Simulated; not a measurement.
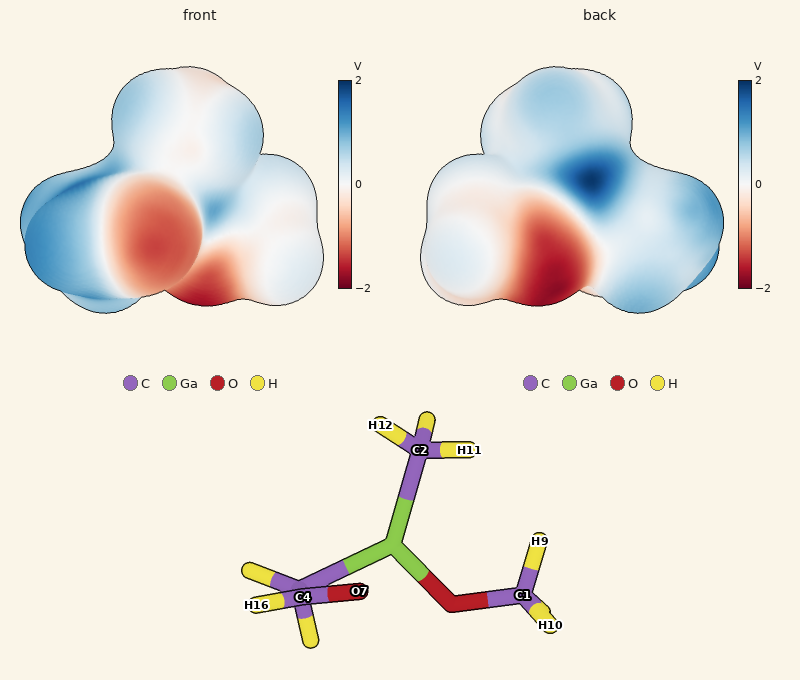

Figure. C$_{4}$H$_{9}$GaO$_{2}$. The molecular electrostatic potential painted on the density surface at 0.002 e/bohr³, seen from the front and from behind; the colour scale runs from red (negative) to blue (positive). The bare structure is drawn below in the same view.

Geometry: r2SCAN-D4/def2-SVP.

All numbers below come from isolated molecule in a Gaussian basis; Kohn-Sham density functional theory, functional PBE0.

```yaml
atoms:
  - { symbol: C, position_ang: [-1.2735, 1.3018, 2.6830] }
  - { symbol: C, position_ang: [-0.8790, -0.4482, -0.5281] }
  - { symbol: C, position_ang: [-0.6538, 3.0485, -1.3452] }
  - { symbol: C, position_ang: [0.7938, 2.8262, -1.4578] }
  - { symbol: Ga, position_ang: [-0.8312, 1.4633, -0.1149] }
  - { symbol: O, position_ang: [-1.2193, 2.0892, 1.5263] }
  - { symbol: O, position_ang: [1.3431, 2.1065, -0.6166] }
  - { symbol: H, position_ang: [-2.1124, 1.6283, 3.3261] }
  - { symbol: H, position_ang: [-1.4227, 0.2207, 2.4786] }
  - { symbol: H, position_ang: [-0.3460, 1.3959, 3.2820] }
  - { symbol: H, position_ang: [-0.3019, -1.0173, 0.2169] }
  - { symbol: H, position_ang: [-0.4537, -0.6472, -1.5231] }
  - { symbol: H, position_ang: [-1.9154, -0.8210, -0.5137] }
  - { symbol: H, position_ang: [-1.1749, 3.2634, -2.2884] }
  - { symbol: H, position_ang: [-0.8281, 3.8846, -0.6410] }
  - { symbol: H, position_ang: [1.4080, 3.2520, -2.2876] }
```

Which sites attract a positive test charge, and which a negative one?

Answer. A positive charge is drawn to the negative regions and a negative charge to the positive ones. The most negative region (about −1.7 V) lies over O6, the most positive (about +1.7 V) over Ga5. O6 is a likely acceptor of a hydrogen bond.

What dipole moment does the calculation give?

Answer. Its dipole moment is 2.45 D.

The run behind this (16 atoms in its input) needed 30 s on 2 threads of Intel Xeon at 2.5 GHz (Skylake/Cascade Lake). Command: `dft run input.yaml --threads 2 --pin off --max-ram 5220MiB --events-out events.jsonl --progress --plain --runs-dir runs`. The host was shared, and the program was a development build.
